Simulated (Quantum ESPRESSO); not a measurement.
# Ring statistics of amorphous germanium

Amorphous germanium at 5.01 g/cm³. The cell comes from a melt at 3500 K, run with Tersoff's potential (1989) and cooled to 700 K at 5 K/ps, and the energy was minimised. The density was set from the start.

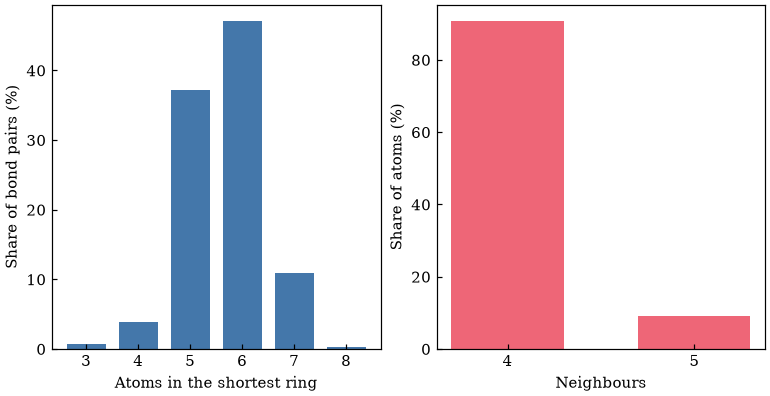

For every two bonds that meet at an atom, the left panel takes the smallest closed loop of bonds that runs through both. In crystalline silicon, germanium and diamond this is always a ring of six. Here 47 % of the pairs close in six atoms, 37 % in five and 11 % in seven. 91 % of the atoms have four neighbours and 9 % five. Odd rings can't occur in a diamond lattice, so they measure how far the network is from a crystal.

Values given without a source come from calculations.

Run time: 14 min on 1 thread of Arm Neoverse V1, shared host (Quantum ESPRESSO's pw.x, SCF, PBE, Ge, 65 atoms, k-mesh 1×1×1).

[This study's Quantum ESPRESSO runs used version 7.5.]
